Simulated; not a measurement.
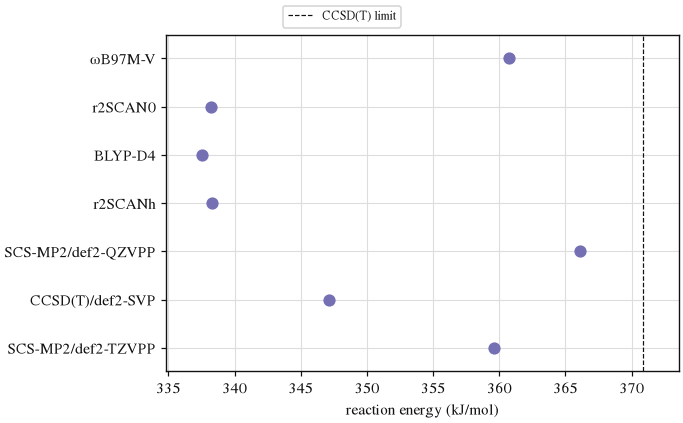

Electronic reaction energy of BGeH₄F ([BH2][GeH2][F]) → BH₂ ([BH2]) [doublet] + GeH₂F ([F][GeH2]) [doublet] (SMILES in brackets) at several levels (functionals in def2-TZVPP unless a basis is named), isolated molecules at PBE0-D4 triple-zeta geometries, minima by their frequencies, no zero-point or thermal terms. The line is frozen-core CCSD(T) at the basis limit (MP2 extrapolated from triple and quadruple zeta, plus CCSD(T) less MP2 in a smaller set). No dispersion term is added to r2SCAN0 and r2SCANh. The distance of SCS-MP2/def2-QZVPP, CCSD(T)/def2-SVP and SCS-MP2/def2-TZVPP to the limit includes basis error. The limit lies 11.7 kJ/mol from CCSD(T)/def2-TZVPP, so the line itself is uncertain by a part of that.

### What range do the values span, the line included?

From 337.5 kJ/mol (BLYP-D4) to 370.9 kJ/mol (CCSD(T) limit).

### Which level comes closest to the line (CCSD(T) limit), and which misses most?

Closest SCS-MP2/def2-QZVPP (366.1 kJ/mol), against 370.9 kJ/mol; farthest BLYP-D4 (337.5 kJ/mol).

Caveats: no scalar relativity up to krypton; outer-core shells are correlated without core-valence functions, which makes the correlated values less sure.
